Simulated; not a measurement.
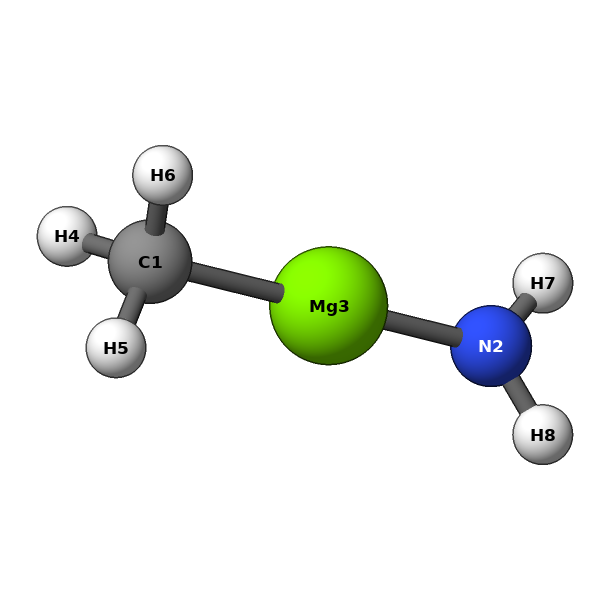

The questions are on Mulliken charges. The computed structure is the end point of a PBE0-D4/def2-TZVP optimisation. No frequency run is at hand to confirm it as a minimum. Level of theory: RKS PBE0-D4/def2-TZVP.

Which atom carries the highest charge (most positive or least negative)?

Answer. Mg3 (0.78 e).

And the lowest?

Answer. N2 (−0.88 e).

Give the Mulliken charges atom by atom.

```tsv
atom	value (e)
C1	−0.80
N2	−0.88
Mg3	0.78
H4	0.15
H5	0.15
H6	0.15
H7	0.23
H8	0.23
```

Mulliken values depend strongly on the basis set and can even reverse the polarity of a bond.

Run time: the PBE0-D4/def2-TZVP run behind this (8 atoms in its input) took 11 s of wall time on 2 threads of Arm Neoverse V1. The host was shared with other jobs. The program was a development build.
